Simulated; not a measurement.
# Single-point calculation, with input and output: ZrS₂

- system: ZrS₂ (P-3m1, 3 atoms in the cell)
- method: DFT, PBE, plane waves, PAW

The structure was built on a prototype by a generator. The geometry comes from this level: r2scan-rvv10.

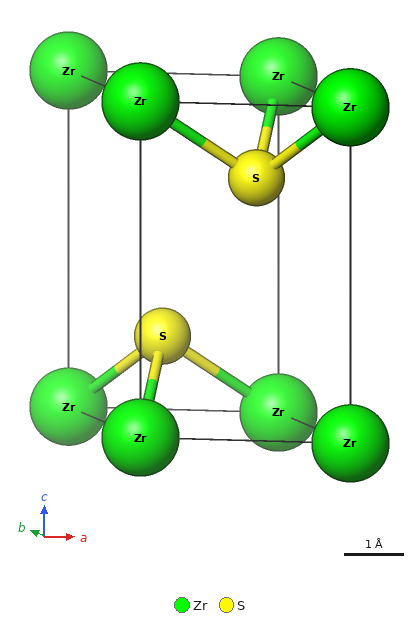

Fig. 1: The input geometry (ball-and-stick view of the cell of the calculation, seen slightly off an axis). An atom can appear more than once, as a periodic image. Near neighbours in the periodic cell (some may lie outside the picture): Zr has 6 S at 2.57 Å; S has 3 Zr at 2.57 Å.

The input
```yaml
crystal:
  lattice:
    - [3.6743990861, 0.0, 0.0]
    - [-1.8371995431, 3.1821229522, 0.0]
    - [0.0, 0.0, 5.8568562897]
  atoms:
    - { symbol: Zr, position: [0.0, 0.0, 0.0] }
    - { symbol: S, position: [0.3333333333, 0.6666666667, 0.2462324589] }
    - { symbol: S, position: [0.6666666667, 0.3333333333, 0.7537675411] }
kpoints:
  mp_grid: { grid: [6, 6, 2] }
hamiltonian:
  xc: pbe
scf:
  occupations: { method: fixed }
output:
  optics:
    e_range: [12, 0]
    de: 0.1
    sigma: 0.4
    scissors: 1.0
    scheme: fermi_dirac
    bands: { spectra_wanted_up_to: 30 }
```

Run on 4 threads of Arm Neoverse V2, 24 GiB of memory available, shared host.

Run as:
```bash
dft run input.yaml --threads 4 --pin off --max-ram 3686MiB --backend cpu --events-out ev --progress --plain --runs-dir out
```

What the program printed
```
Error: invalid value for `output.optics.e_range`: [12, 0] eV must be finite with min < max
```

Outcome

- outcome: refused by the program
- space group (tolerance 0.01 Å): P-3m1 (164)

Some settings of this run were drawn to be unusual or wrong. The program refused the input: “invalid value for `output.optics.e_range`: [12, 0] eV must be finite with min < max”

The run behind this (3 atoms in its input) lasted 0.05 s of wall time on 4 threads of Arm Neoverse V2. The machine was shared, so the time is rough. The program was a development build.
